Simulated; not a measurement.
Run report: C₃H₉As (charge +1), geometry relaxation

The run: geometry relaxation of C₃H₉As, charge +1, multiplicity 2. Method and program: HF/STO-3G, UHF.

The geometry was optimised with HF/STO-3G. Figures and captions count atoms from 1; the log counts them from 0 in places.

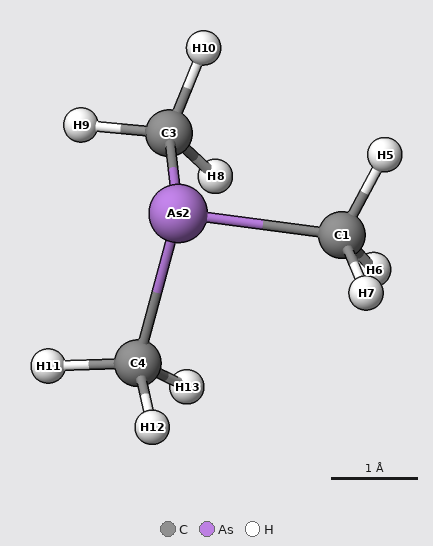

Fig. 1: The input geometry (ball-and-stick view, seen at a tilt; atoms are numbered from 1 in the order of the input). Bond lengths as drawn: As–C 1.93 Å and C–H 1.08 Å.

### Input
```yaml
basis:
  gaussian:
    orbitals: STO-3G
crystal:
  periodic: [false, false, false]
  atoms:
    - {symbol: C, position_ang: [-0.566802, 1.410746, -0.710198]}
    - {symbol: As, position_ang: [0.589218, -0.136168, -0.818288]}
    - {symbol: C, position_ang: [1.395238, 0.034686, 0.931609]}
    - {symbol: C, position_ang: [-0.734428, -1.467148, -0.351966]}
    - {symbol: H, position_ang: [0.015119, 2.322264, -0.765429]}
    - {symbol: H, position_ang: [-1.138269, 1.434423, 0.210330]}
    - {symbol: H, position_ang: [-1.265645, 1.419070, -1.537299]}
    - {symbol: H, position_ang: [0.657528, 0.174900, 1.713038]}
    - {symbol: H, position_ang: [1.970836, -0.850744, 1.170871]}
    - {symbol: H, position_ang: [2.071615, 0.879962, 0.955472]}
    - {symbol: H, position_ang: [-0.261365, -2.424874, -0.174424]}
    - {symbol: H, position_ang: [-1.441283, -1.597434, -1.161860]}
    - {symbol: H, position_ang: [-1.291763, -1.199653, 0.538163]}
total_charge: 1
magnetization:
  spin_polarized: true
  initial_magnetization: 1
hamiltonian:
  xc: hf
relax: {}
```

Run on 1 thread of Arm Neoverse V1, 24 GiB of memory available, shared host.

Command:
```bash
dft run in.yaml --threads 1 --pin off --max-ram 3480MiB --events-out events.jsonl --progress --plain --runs-dir runs
```

### Log
```
The last accepted step is kept in runs//last_step.txt (removed where the run ends without a failure and the disk answers)
Functional definition: HF
  name "HF"
  exchange = exact_x
  correlation = 0
548 factors; integrals over basis functions are off by at most 1.3e-5 eV
mean field evaluation 1: about -63308.0497 eV, gradient 8.8e0 eV
mean field evaluation 2: about -63308.1487 eV, gradient 8.8e0 eV
mean field evaluation 4: about -63308.9118 eV, gradient 8.1e-1 eV
mean field evaluation 8: about -63308.9251 eV, gradient 7.4e-3 eV
mean field -63308.92506514 eV, -2326.5600838132 hartree, gradient 1.4e-5 eV, S^2 0.752009; 0 other end points of the search recorded, 0 dependent functions left out
the calculation of the forces begins
reference -63308.92506514 eV, -2326.5600838132 hartree; 30, 29 occupied and 12, 13 virtual orbitals, 548 factors
relax step   1: F+E_penalty+E_count = -63308.92506514 eV  Δ(F+E_penalty+E_count) = +0.000e0 eV  max|allowed force component| = 3.260e0 eV/Å  Δτ_max = 0.0000 Å  (31 SCF iters, accepted)
these checks for a lower state are left out or cut short: starts, cluster_reference, orbital_swaps, neighbouring_geometries, increment
548 factors; integrals over basis functions are off by at most 3.4e-5 eV
mean field evaluation 16: about -63309.4323 eV, gradient 5.4e-5 eV
mean field -63309.43232306 eV, -2326.5787251979 hartree, gradient 5.4e-5 eV, S^2 0.752022; 0 other end points of the search recorded, 0 dependent functions left out
the calculation of the forces begins
reference -63309.43232306 eV, -2326.5787251979 hartree; 30, 29 occupied and 12, 13 virtual orbitals, 548 factors
relax step   2: F+E_penalty+E_count = -63309.43232306 eV  Δ(F+E_penalty+E_count) = -5.073e-1 eV  max|allowed force component| = 8.691e-1 eV/Å  Δτ_max = 0.1944 Å  (31 SCF iters, accepted)
these checks for a lower state are left out or cut short: starts, cluster_reference, orbital_swaps, neighbouring_geometries, increment
548 factors; integrals over basis functions are off by at most 2.8e-5 eV
mean field -63309.62733293 eV, -2326.5858916784 hartree, gradient 5.5e-5 eV, S^2 0.752754; 0 other end points of the search recorded, 0 dependent functions left out
the calculation of the forces begins
reference -63309.62733293 eV, -2326.5858916784 hartree; 30, 29 occupied and 12, 13 virtual orbitals, 548 factors
relax step   3: F+E_penalty+E_count = -63309.62733293 eV  Δ(F+E_penalty+E_count) = -1.950e-1 eV  max|allowed force component| = 4.251e-1 eV/Å  Δτ_max = 0.1744 Å  (31 SCF iters, accepted)
these checks for a lower state are left out or cut short: starts, cluster_reference, orbital_swaps, neighbouring_geometries, increment
548 factors; integrals over basis functions are off by at most 3.0e-5 eV
mean field -63309.70160855 eV, -2326.5886212572 hartree, gradient 7.5e-5 eV, S^2 0.754631; 0 other end points of the search recorded, 0 dependent functions left out
the calculation of the forces begins
reference -63309.70160855 eV, -2326.5886212572 hartree; 30, 29 occupied and 12, 13 virtual orbitals, 548 factors
relax step   4: F+E_penalty+E_count = -63309.70160855 eV  Δ(F+E_penalty+E_count) = -7.428e-2 eV  max|allowed force component| = 1.092e-1 eV/Å  Δτ_max = 0.1851 Å  (29 SCF iters, accepted)
these checks for a lower state are left out or cut short: starts, cluster_reference, orbital_swaps, neighbouring_geometries, increment
548 factors; integrals over basis functions are off by at most 3.0e-5 eV
mean field evaluation 32: about -63309.7049 eV, gradient 7.5e-5 eV
mean field -63309.70485570 eV, -2326.5887405878 hartree, gradient 7.4e-5 eV, S^2 0.754649; 0 other end points of the search recorded, 0 dependent functions left out
the calculation of the forces begins
reference -63309.70485570 eV, -2326.5887405878 hartree; 30, 29 occupied and 12, 13 virtual orbitals, 548 factors
relax step   5: F+E_penalty+E_count = -63309.70485570 eV  Δ(F+E_penalty+E_count) = -3.247e-3 eV  max|allowed force component| = 1.239e-1 eV/Å  Δτ_max = 0.0105 Å  (24 SCF iters, accepted)
these checks for a lower state are left out or cut short: starts, cluster_reference, orbital_swaps, neighbouring_geometries, increment
548 factors; integrals over basis functions are off by at most 3.0e-5 eV
mean field -63309.70547676 eV, -2326.5887634112 hartree, gradient 7.3e-5 eV, S^2 0.754602; 0 other end points of the search recorded, 0 dependent functions left out
the calculation of the forces begins
reference -63309.70547676 eV, -2326.5887634112 hartree; 30, 29 occupied and 12, 13 virtual orbitals, 548 factors
relax step   6: F+E_penalty+E_count = -63309.70547676 eV  Δ(F+E_penalty+E_count) = -6.211e-4 eV  max|allowed force component| = 2.087e-2 eV/Å  Δτ_max = 0.0023 Å  (26 SCF iters, accepted)
these checks for a lower state are left out or cut short: starts, cluster_reference, orbital_swaps, neighbouring_geometries, increment
548 factors; integrals over basis functions are off by at most 3.0e-5 eV
mean field -63309.70550468 eV, -2326.5887644373 hartree, gradient 7.3e-5 eV, S^2 0.754616; 0 other end points of the search recorded, 0 dependent functions left out
the calculation of the forces begins
reference -63309.70550468 eV, -2326.5887644373 hartree; 30, 29 occupied and 12, 13 virtual orbitals, 548 factors
relax step   7: F+E_penalty+E_count = -63309.70550468 eV  Δ(F+E_penalty+E_count) = -2.792e-5 eV  max|allowed force component| = 1.800e-3 eV/Å  Δτ_max = 0.0006 Å  (24 SCF iters, accepted)
these checks for a lower state are left out or cut short: starts, cluster_reference, orbital_swaps, neighbouring_geometries, increment
548 factors; integrals over basis functions are off by at most 2.9e-5 eV
mean field -63309.70536294 eV, -2326.5887592284 hartree, gradient 5.9e-5 eV, S^2 0.754616; 0 other end points of the search recorded, 0 dependent functions left out
the calculation of the forces begins
reference -63309.70536294 eV, -2326.5887592284 hartree; 30, 29 occupied and 12, 13 virtual orbitals, 548 factors
relax step   8: F+E_penalty+E_count = -63309.70536294 eV  Δ(F+E_penalty+E_count) = +1.417e-4 eV  max|allowed force component| = 2.187e-2 eV/Å  Δτ_max = 0.0195 Å  (24 SCF iters, rejected (line search))
relax step   9: F+E_penalty+E_count = -63309.70550468 eV  Δ(F+E_penalty+E_count) = +0.000e0 eV  max|allowed force component| = 1.800e-3 eV/Å  Δτ_max = 0.0000 Å  (24 SCF iters, accepted)
```

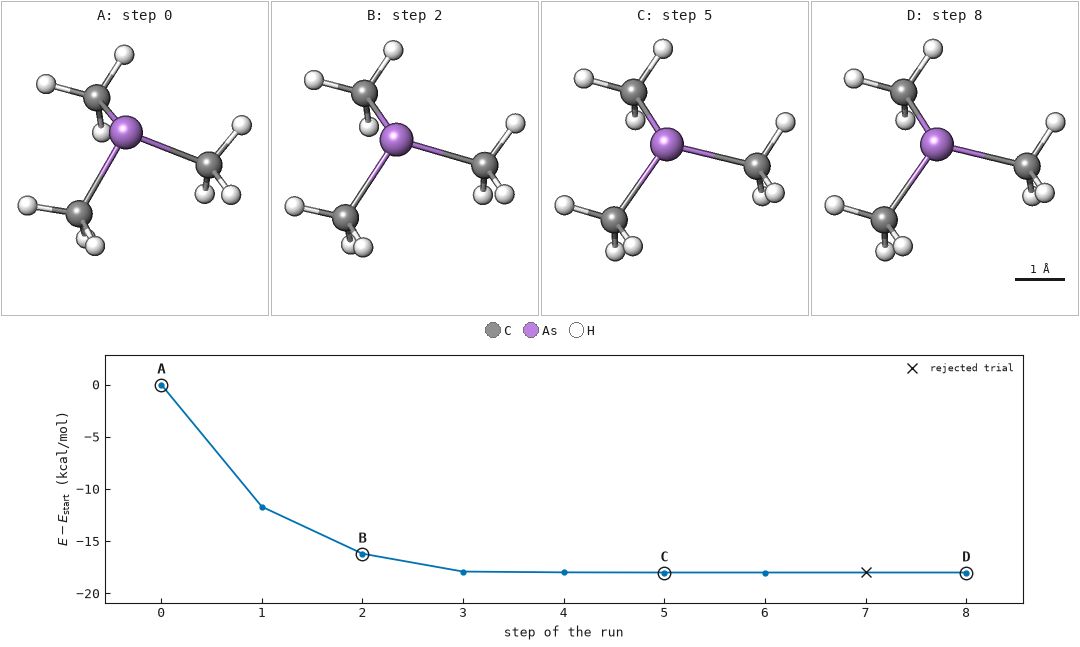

Fig. 2: Frames of the relaxation (ball-and-stick view, seen at a tilt) above the curves, on which the letters mark them (the first geometry is step 0 here and step 1 in the log).

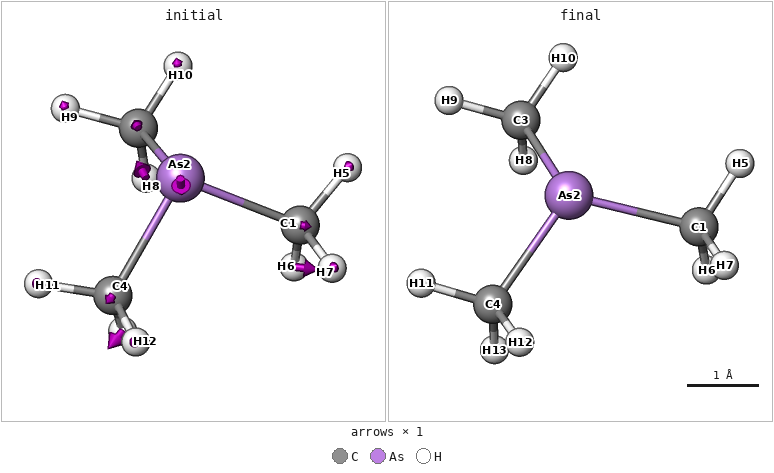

Fig. 3: Before (left) and after (right) the relaxation, at one scale (ball-and-stick view, seen at a tilt). The pink arrows give the displacements, at true length. Over 8 geometry steps the energy falls by 18.0 kcal/mol. The largest force component goes from 3.3 to 0.0018 eV/Å. The line search rejected the trial step at point 7 (counted from 0) and went back. The atom that moves furthest after the best rigid fit is As2 (0.43 Å). Largest moves by element: As 0.43 Å, H 0.36 Å, C 0.17 Å. Among the contacts that change: As2–C3 1.934 → 1.927 Å. Among the angles that change: C1–As2–C3 97.3° → 112.2°, As2–C1–H6 112.3° → 109.4°. (Atoms are counted from 1 in the order of the input.)

```
548 factors; integrals over basis functions are off by at most 3.0e-5 eV
mean field -63309.70550468 eV, -2326.5887644373 hartree, gradient 7.3e-5 eV, S^2 0.754616; 1 other end points of the search recorded, 0 dependent functions left out
the calculation of the forces begins
reference -63309.70550468 eV, -2326.5887644373 hartree; 30, 29 occupied and 12, 13 virtual orbitals, 548 factors
Total energy: -63309.70550468 eV, -2326.5887644373 hartree
Atom 0 at    -0.639926     1.556542    -0.759472 Å, force    -0.001223     0.001152     0.000683 eV/Å
Atom 1 at     0.337402    -0.077974    -0.468568 Å, force    -0.000051     0.000007     0.000077 eV/Å
Atom 2 at     1.519739     0.041894     1.047726 Å, force     0.000104     0.000222     0.001800 eV/Å
Atom 3 at    -0.824445    -1.611223    -0.365144 Å, force    -0.001343    -0.000797     0.000927 eV/Å
Atom 4 at     0.052637     2.383556    -0.873300 Å, force     0.000358    -0.000492    -0.000175 eV/Å
Atom 5 at    -1.287119     1.745947     0.092753 Å, force     0.000690    -0.000874    -0.000124 eV/Å
Atom 6 at    -1.245021     1.468454    -1.655383 Å, force     0.000460    -0.000420    -0.000114 eV/Å
Atom 7 at     0.933576     0.188433     1.951031 Å, force    -0.000403    -0.000109    -0.001041 eV/Å
Atom 8 at     2.094390    -0.873535     1.138944 Å, force    -0.000142     0.000002    -0.000618 eV/Å
Atom 9 at     2.196479     0.880014     0.920719 Å, force    -0.000149    -0.000135    -0.000599 eV/Å
Atom 10 at    -0.232671    -2.514572    -0.263559 Å, force     0.000409     0.000392    -0.000286 eV/Å
Atom 11 at    -1.428177    -1.676140    -1.263947 Å, force     0.000501     0.000324    -0.000207 eV/Å
Atom 12 at    -1.476866    -1.511365     0.498219 Å, force     0.000789     0.000729    -0.000322 eV/Å
Dipole moment:     0.009447    -0.002182    -0.013121 e Å
```

### Trajectory as extended XYZ (Å, eV, eV/Å), 8 of the 9 frames kept, from step=1 to step=9
```
13
Properties=species:S:1:pos:R:3:forces:R:3 step=1 energy=-63308.92507
C    -0.5668    1.4107   -0.7102    0.2155   1.0985  -1.6429
As    0.5892   -0.1362   -0.8183   -2.3473   0.5425   3.2597
C     1.3952    0.0347    0.9316    1.9761  -0.1362  -0.1697
C    -0.7344   -1.4671   -0.3520    0.0652  -1.4839  -1.3214
H     0.0151    2.3223   -0.7654    0.0642   0.0999   0.0094
H    -1.1383    1.4344    0.2103    0.2617  -0.5960   0.2632
H    -1.2656    1.4191   -1.5373   -0.0866  -0.0065  -0.0815
H     0.6575    0.1749    1.7130   -0.5594  -0.0202  -0.4238
H     1.9708   -0.8507    1.1709    0.0505  -0.1027   0.0332
H     2.0716    0.8800    0.9555    0.0624   0.1012   0.0079
H    -0.2614   -2.4249   -0.1744    0.0525  -0.1012   0.0344
H    -1.4413   -1.5974   -1.1619   -0.0865  -0.0038  -0.0818
H    -1.2918   -1.1997    0.5382    0.3318   0.6083   0.1133
13
Properties=species:S:1:pos:R:3:forces:R:3 step=2 energy=-63309.43232
C    -0.5894    1.4857   -0.7605   -0.0803  -0.4960   0.7135
As    0.4766   -0.1101   -0.6619    0.4362  -0.1008  -0.6057
C     1.4796    0.0347    0.9709   -0.8691   0.0573   0.0534
C    -0.7662   -1.5491   -0.3827   -0.0129   0.6611   0.5694
H     0.0153    2.3805   -0.7891    0.0922   0.1269  -0.1053
H    -1.1238    1.4309    0.1903   -0.2165   0.5882  -0.3291
H    -1.2945    1.4569   -1.5784   -0.0349   0.0373  -0.1819
H     0.6718    0.1716    1.6929    0.6087   0.0095   0.3614
H     2.0239   -0.8704    1.1983    0.1597  -0.0992  -0.0191
H     2.1269    0.8995    0.9780    0.1697   0.0726  -0.0405
H    -0.2682   -2.4868   -0.1831    0.0756  -0.1585  -0.0698
H    -1.4749   -1.6406   -1.1929   -0.0415  -0.0764  -0.1678
H    -1.2772   -1.2028    0.5181   -0.2869  -0.6221  -0.1784
13
Properties=species:S:1:pos:R:3:forces:R:3 step=3 energy=-63309.62733
C    -0.6104    1.5147   -0.7595   -0.1747  -0.0600   0.3600
As    0.4360   -0.1008   -0.6055   -0.2249   0.0520   0.3124
C     1.4956    0.0377    1.0028   -0.3285   0.0479   0.2313
C    -0.7903   -1.5743   -0.3750   -0.1616   0.1656   0.3319
H     0.0290    2.3881   -0.8320    0.0137  -0.0317  -0.0329
H    -1.2088    1.5796    0.1576    0.1842   0.1022  -0.4251
H    -1.2734    1.4696   -1.6169    0.0443  -0.0101  -0.0144
H     0.7845    0.1815    1.8256    0.4061  -0.0535  -0.2394
H     2.0633   -0.8705    1.1751    0.0084   0.0150  -0.0444
H     2.1658    0.8894    0.9561    0.0060  -0.0263  -0.0393
H    -0.2561   -2.5061   -0.2227    0.0168   0.0209  -0.0394
H    -1.4559   -1.6647   -1.2268    0.0449   0.0012  -0.0159
H    -1.3792   -1.3443    0.5215    0.1652  -0.2233  -0.3846
13
Properties=species:S:1:pos:R:3:forces:R:3 step=4 energy=-63309.70161
C    -0.6398    1.5609   -0.7648    0.0032  -0.0741   0.0814
As    0.3429   -0.0792   -0.4762    0.0078  -0.0018  -0.0108
C     1.5266    0.0415    1.0480   -0.1092   0.0048  -0.0127
C    -0.8248   -1.6167   -0.3693    0.0128   0.0908   0.0608
H     0.0489    2.3943   -0.8719   -0.0322  -0.0841  -0.0217
H    -1.2823    1.7374    0.0947    0.0049   0.0242  -0.0365
H    -1.2538    1.4756   -1.6571    0.0802  -0.0048   0.0460
H     0.9270    0.1879    1.9435    0.0437  -0.0031  -0.0040
H     2.0995   -0.8761    1.1489   -0.0312   0.0733  -0.0472
H     2.2020    0.8843    0.9298   -0.0400  -0.0786  -0.0283
H    -0.2375   -2.5242   -0.2596   -0.0227   0.0793  -0.0421
H    -1.4377   -1.6825   -1.2640    0.0809   0.0067   0.0446
H    -1.4711   -1.5032    0.4981    0.0016  -0.0327  -0.0294
13
Properties=species:S:1:pos:R:3:forces:R:3 step=6 energy=-63309.70548
C    -0.6402    1.5567   -0.7592    0.0128  -0.0106  -0.0088
As    0.3378   -0.0781   -0.4691   -0.0150   0.0035   0.0209
C     1.5196    0.0420    1.0481    0.0010  -0.0024  -0.0186
C    -0.8248   -1.6113   -0.3648    0.0138   0.0066  -0.0109
H     0.0527    2.3832   -0.8736   -0.0008   0.0048   0.0037
H    -1.2874    1.7462    0.0930    0.0012  -0.0017   0.0000
H    -1.2446    1.4683   -1.6555   -0.0060   0.0012   0.0005
H     0.9335    0.1885    1.9515   -0.0010  -0.0002  -0.0018
H     2.0944   -0.8734    1.1385   -0.0002  -0.0029   0.0054
H     2.1965    0.8798    0.9204    0.0002   0.0041   0.0045
H    -0.2325   -2.5143   -0.2639   -0.0013  -0.0037   0.0047
H    -1.4278   -1.6761   -1.2641   -0.0061  -0.0003   0.0007
H    -1.4772   -1.5115    0.4985    0.0014   0.0015  -0.0004
13
Properties=species:S:1:pos:R:3:forces:R:3 step=7 energy=-63309.70550
C    -0.6399    1.5565   -0.7595   -0.0012   0.0012   0.0007
As    0.3374   -0.0780   -0.4686   -0.0001   0.0000   0.0001
C     1.5197    0.0419    1.0477    0.0001   0.0002   0.0018
C    -0.8244   -1.6112   -0.3651   -0.0013  -0.0008   0.0009
H     0.0526    2.3836   -0.8733    0.0004  -0.0005  -0.0002
H    -1.2871    1.7459    0.0928    0.0007  -0.0009  -0.0001
H    -1.2450    1.4685   -1.6554    0.0005  -0.0004  -0.0001
H     0.9336    0.1884    1.9510   -0.0004  -0.0001  -0.0010
H     2.0944   -0.8735    1.1389   -0.0001   0.0000  -0.0006
H     2.1965    0.8800    0.9207   -0.0001  -0.0001  -0.0006
H    -0.2327   -2.5146   -0.2636    0.0004   0.0004  -0.0003
H    -1.4282   -1.6761   -1.2639    0.0005   0.0003  -0.0002
H    -1.4769   -1.5114    0.4982    0.0008   0.0007  -0.0003
13
Properties=species:S:1:pos:R:3:forces:R:3 step=8 energy=-63309.70536 accepted=F
C    -0.6386    1.5591   -0.7656   -0.0054  -0.0048   0.0184
As    0.3368   -0.0756   -0.4694    0.0056  -0.0219   0.0084
C     1.5171    0.0393    1.0488    0.0094   0.0122   0.0018
C    -0.8236   -1.6097   -0.3607   -0.0080  -0.0050  -0.0135
H     0.0543    2.3861   -0.8775    0.0009  -0.0020  -0.0013
H    -1.2878    1.7478    0.0853   -0.0040   0.0098  -0.0042
H    -1.2414    1.4703   -1.6630    0.0026  -0.0011  -0.0001
H     0.9298    0.1695    1.9540   -0.0007   0.0006  -0.0091
H     2.1003   -0.8719    1.1294   -0.0028   0.0046  -0.0002
H     2.1863    0.8850    0.9318   -0.0017  -0.0026   0.0010
H    -0.2295   -2.5129   -0.2708   -0.0024   0.0029   0.0001
H    -1.4374   -1.6709   -1.2529    0.0005  -0.0003   0.0021
H    -1.4663   -1.5161    0.5107    0.0062   0.0075  -0.0035
13
Properties=species:S:1:pos:R:3:forces:R:3 step=9 energy=-63309.70550
C    -0.6399    1.5565   -0.7595   -0.0012   0.0012   0.0007
As    0.3374   -0.0780   -0.4686   -0.0001   0.0000   0.0001
C     1.5197    0.0419    1.0477    0.0001   0.0002   0.0018
C    -0.8244   -1.6112   -0.3651   -0.0013  -0.0008   0.0009
H     0.0526    2.3836   -0.8733    0.0004  -0.0005  -0.0002
H    -1.2871    1.7459    0.0928    0.0007  -0.0009  -0.0001
H    -1.2450    1.4685   -1.6554    0.0005  -0.0004  -0.0001
H     0.9336    0.1884    1.9510   -0.0004  -0.0001  -0.0010
H     2.0944   -0.8735    1.1389   -0.0001   0.0000  -0.0006
H     2.1965    0.8800    0.9207   -0.0001  -0.0001  -0.0006
H    -0.2327   -2.5146   -0.2636    0.0004   0.0004  -0.0003
H    -1.4282   -1.6761   -1.2639    0.0005   0.0003  -0.0002
H    -1.4769   -1.5114    0.4982    0.0008   0.0007  -0.0003
```

### Summary

| quantity | value |
| --- | --- |
| outcome | converged |
| total energy | −2326.588764 hartree |
| basis functions | 42 |
| largest force | 0.002 eV/Å |
| ⟨S²⟩ | 0.755 |
| SCF solution under orbital rotations | stable |
| wall time | 11 s |
| peak memory | 0.11 GiB |
